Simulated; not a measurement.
**Ligand exchange: C2H2Cl4 + C3H9Ga → C2H3Cl3 + C3H8ClGa**

Gas-phase species: C2H2Cl4 (1,1,2,2-tetrachloroethane) `ClC(Cl)C(Cl)Cl`, singlet; C3H9Ga `C[CH2][GaH][CH3]`, singlet; C2H3Cl3 (1,1,2-trichloroethane) `ClCC(Cl)Cl`, singlet; C3H8ClGa `C[CH2][Ga]([CH3])[Cl]`, singlet. The partners trade Cl for H: C–Cl and Ga–H bonds give way to C–H and Ga–Cl.

Shapes, held fixed at every level: PBE0-D4/def2-TZVP. Flexible molecules stand in one conformer, not always the lowest. Programs: an electronic-structure code. The zero-point and thermal change to 298 K, harmonic and unscaled (PBE0-D4/def2-TZVP), is +13.2 kJ/mol.

| level | kind | ΔH(298 K) (kJ/mol) | less CCSD(T)/def2-TZVPP |
| --- | --- | --- | --- |
| r2SCAN-D4/def2-TZVPP | meta-GGA | -217.6 | -1.6 |
| BHLYP-D4/def2-TZVPP | global hybrid | -227.1 | -11.1 |
| wB97M-V/def2-TZVPP | range-separated hybrid | -212.6 | +3.4 |
| wB97X-V/def2-TZVPP | range-separated hybrid | -213.8 | +2.2 |
| CCSD(T)/def2-SVP | coupled cluster or CI | -216.7 | -0.7 |
| CCSD/def2-SVP | coupled cluster or CI | -220.8 | -4.8 |
| CCSD(T)/def2-TZVPP | coupled cluster or CI | -216.0 | 0.0 |

The highest level, CCSD(T)/def2-TZVPP, gives ΔH(298 K) = -216.0 kJ/mol; the levels span -227.1 to -212.6. The column of differences is taken from that level and isn't an error. No measured value is set beside it here. Relativity is left out for Ga. Outer-core shells of Ga are correlated, in sets that cover them unevenly.

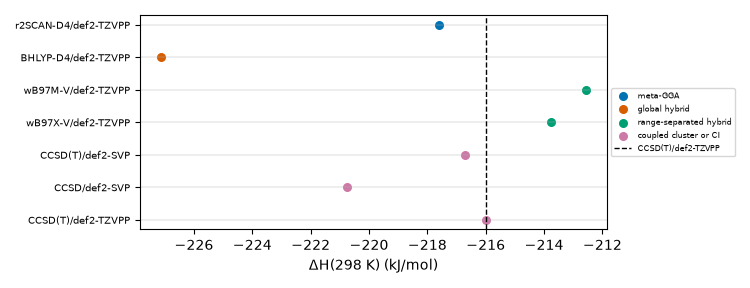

The values of the table, level by level.

Timing: 28 timed runs behind this (inputs of 8 to 13 atoms) took 2.8 s to 3.1 min of wall time each (median 12 s), on 2 to 4 threads of AMD EPYC 7R13 or Arm Neoverse V1 (where recorded), plus one NVIDIA H100 GPU for 7 of the runs. Some hosts and some GPUs were shared, so the times are rough. The program was a development build.
